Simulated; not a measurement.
Input file:

```
crystal:
  lattice:
    - [6.2249965242, 0.0, 0.0]
    - [0.0, 6.2249965242, 0.0]
    - [0.0, 0.0, 6.2249965242]
  atoms:
    - { symbol: Na, position: [0.0, 0.0, 0.0] }
    - { symbol: Pb, position: [0.5, 0.5, 0.5] }
    - { symbol: I, position: [0.5, 0.5, 0.0] }
    - { symbol: I, position: [0.5, 0.0, 0.5] }
    - { symbol: I, position: [0.0, 0.5, 0.5] }
kpoints:
  mp_grid: { grid: [4, 4, 4] }
hamiltonian:
  xc: r2scan
  dispersion: rvv10
scf:
  occupations: { method: fermi_dirac, width: 0.03 }
relax:
  f_tol: 0.01
  cell: {}
  max_steps: 120
output:
  write_density: true
  write_potential: true
  elf: true
  volumetric_format: npy
```

Launched as:

```sh
dft run input.yaml --threads 2 --pin off --max-ram 2211MiB --backend cpu --events-out ev --progress --plain --runs-dir out
```

Below, planes, directions and counts refer to the conventional cell (a = 6.26 Å, b = 6.26 Å, c = 6.26 Å, α = 90.00°, β = 90.00°, γ = 90.00°).

The fields are those of the run's last geometry, not of the input's.

Space group Pm-3m; started from the cubic perovskite prototype, which need not be the ambient phase.

Computed with DFT, r2SCAN+rVV10, plane waves, PAW.

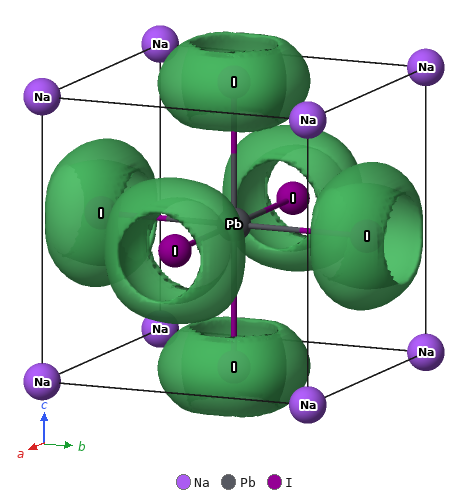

NaPbI3. Isosurface of the electron localisation function at 0.75 (green), seen slightly off an axis. Core shells and regions of very low density are left out. Sticks mark near contacts.

In a PAW calculation such maps are meaningful between the atoms, not at the nuclei.

Identify the bonds, lone pairs and shells in this picture.

The ELF exceeds this value in three regions wrapped around I (the valence shell of each), counted in one cell of 5 atoms. Any copies at cell faces, edges or corners count once.

Values along some short contacts:
Pb–I (3.13 Å): the ELF is about 0.35 at the midpoint and 0.25 at its lowest between the atoms. Na–I (4.43 Å): the ELF peaks at about 0.80 in the valence shell of I, 1.4 Å from its nucleus, and drops to about 0 between the two atoms (no shared electron pair shows on this line).

Run time: the r2SCAN+rVV10 relaxation behind this (5 atoms in its input) took 26 s of wall time on 2 threads of AMD EPYC 9R45 (Zen 5), with a peak memory of 1.3 GiB. The host was shared with other jobs. The program was a development build.
